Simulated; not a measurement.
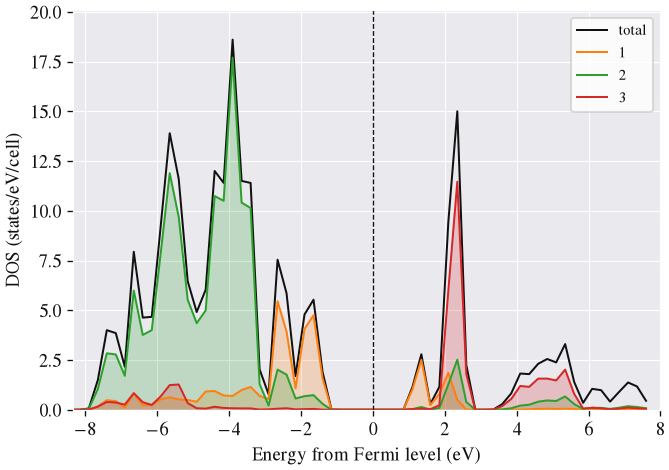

Density of states. Energies are counted from the Fermi level. The partial curves are projected on Löwdin-orthogonalised atomic shells.

System: TiNiF6, space group I4/mmm, 8 atoms in the cell, a structure borrowed from another compound.

Computed with an electronic-structure code: DFT with r2SCAN, PAW plane waves, spin-orbit coupling, 4×4×4 k mesh, 500 eV cutoff, cold smearing of 0.17 eV.

> Assign each number in the legend. The candidates: F 2p, Ni 3d, Ti 3d.

1 is Ni 3d; 2 is F 2p; 3 is Ti 3d.

> Is there a gap at the Fermi level, and how wide?

There is a gap; over the k points computed it is 2.56 eV.

Gaps of Fe, Co and Ni magnets come out somewhat low on these PAW datasets. The run is magnetic, with a net spin moment of 2.0 μB a cell, so time reversal doesn't pair the spinor levels. The structure was built from a prototype or by substitution, so it need not be a known phase. The atoms aren't at rest in this cell (largest force 1.6 eV/Å), so the relaxed material can differ.

The run behind this (8 atoms in its input) needed 64 s of wall time on 4 threads (processor not recorded). The program was a development build.
